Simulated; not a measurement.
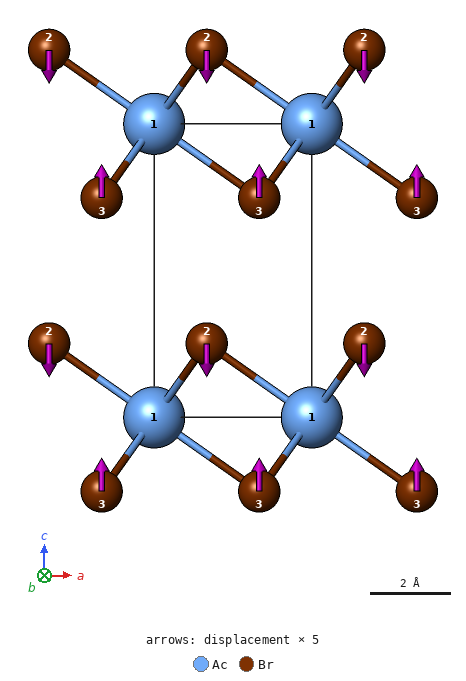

This is a relaxation of crystalline AcBr2 (built on the CdI2 type) (coarse preliminary run). The starting structure is drawn; purple arrows show the displacements (the part carried along by the change of the cell is left out), 5 times their true length.

Style: ball-and-stick. Shown: the cell of the calculation, along the b axis.

Theory: DFT PBE, scalar-relativistic, plane waves, PAW.

Input
```yaml
crystal:
  lattice:
    - [4.5699115028, -1.0e-10, 0.0]
    - [-2.2849557514, 3.9576594545, 0.0]
    - [0.0, 0.0, 7.3722157262]
  atoms:
    - { symbol: Ac, position: [0.0, 0.0, 0.0] }
    - { symbol: Br, position: [0.3333333333, 0.6666666667, 0.252] }
    - { symbol: Br, position: [0.6666666667, 0.3333333333, 0.748] }
basis:
  ecutwfc: 600
  ecutrho_ratio: 5
kpoints:
  mp_grid: { grid: [6, 6, 4] }
hamiltonian:
  xc: pbe
scf:
  occupations: { method: gaussian, width: 0.05 }
output:
  forces: true
  stress: true
  eigenvalues: true
relax:
  f_tol: 0.04
  max_steps: 40
  cell: { stress_tol: 0.4, fix: [volume] }
```

### Which element moves most?

Bromine: up to 0.17 Å, against 0.00 Å for actinium.

### What did the optimiser do to the structure, and how much energy did it gain?

The largest moves relative to the cell, 0.17 Å, are those of Br2 and Br3. Br2 goes along −c. Ac stays in place. The drawn cell changes at constant volume: a = b 4.570 → 4.238 Å (−7.3 %), c 7.372 → 8.573 Å (+16.3 %). Among the contacts that change: Ac1–Br2 3.227 → 3.153 Å. Bond angles that change, for instance: Br2–Ac1–Br3 89.8° → 95.6°, Br2–Ac1–Br2 90.2° → 84.4°, Ac1–Br2–Ac1 90.2° → 84.4°. The space group stays P-3m1 (No. 164). The energy falls by 54.7 meV per atom in 4 accepted moves (5 points after the start). The largest force component goes from 0.2 to 0.0077 eV/Å. Pressure: −2.27 GPa at the start and −0.06 GPa at the end. At 1 point the geometry stayed and the basis and grid were re-selected for the new cell (energy shift of 0.1 meV per atom at most each time). The run took of the order of 2.1 core-minutes on a shared host.

Limits of the set-up: an odd number of electrons was run without spin polarisation, which fails if the electron would localise.
